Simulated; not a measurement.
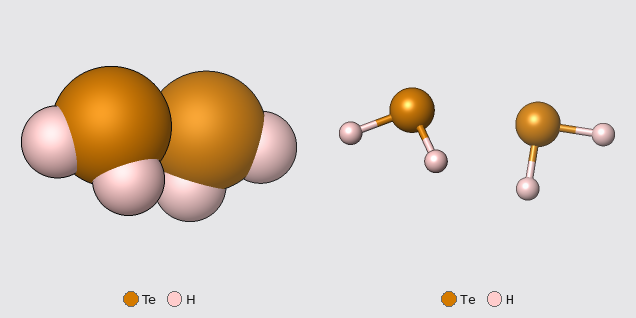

Two views of one molecule.

Computed geometry: PBE-D4/def2-SVP optimisation. No frequency run is at hand to confirm it as a minimum.

Identify the structure.

It has 6 atoms: 4 hydrogen and 2 tellurium (H4Te2). SMILES: `[TeH2].[TeH2]`. Judged by distances it falls into 2 fragments: H2Te, H2Te. It has no ring. Coordination: 2 Te bent.

Time and hardware: the run behind this (6 atoms in its input) needed 11 s of wall time on 4 threads of Arm Neoverse V1. The host was shared with other jobs. The program was a development build.
